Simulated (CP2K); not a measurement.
# 1,1,1-trifluoroethane: bond lengths and angles

1,1,1-trifluoroethane (C₂H₃F₃), its geometry optimised with PBE in CP2K. Hydrogen atoms carry no label.

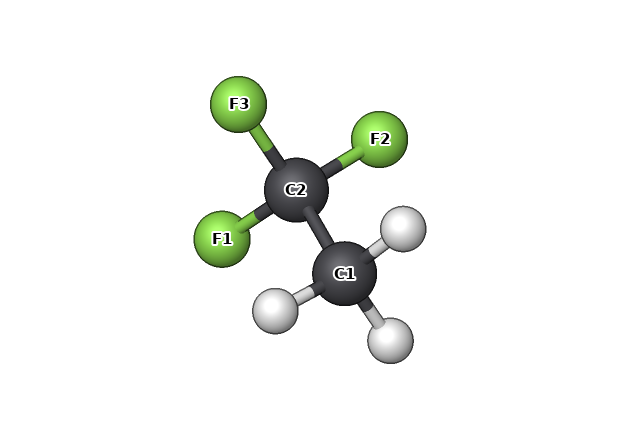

The atoms other than hydrogen don't lie in one plane. Among the bonds without hydrogen the shortest is a C–F bond with 1.369 Å, the longest a C–C bond with 1.504 Å. The four neighbours of C2 form a tetrahedron.

| bond | length (Å) |
| --- | --- |
| C1–C2 | 1.504 |
| C2–F1 | 1.372 |
| C2–F2 | 1.369 |
| C2–F3 | 1.369 |

| angle | degrees |
| --- | --- |
| C1–C2–F1 | 112.8 |
| C1–C2–F2 | 112.0 |
| C1–C2–F3 | 111.6 |
| F1–C2–F2 | 106.6 |
| F1–C2–F3 | 106.7 |
| F2–C2–F3 | 106.7 |

Measured cost: 52 s on 2 threads of Arm Neoverse V2, shared host (CP2K, relaxation, PBE, C2H3F3, 8 atoms, basis TZV2P-MOLOPT).
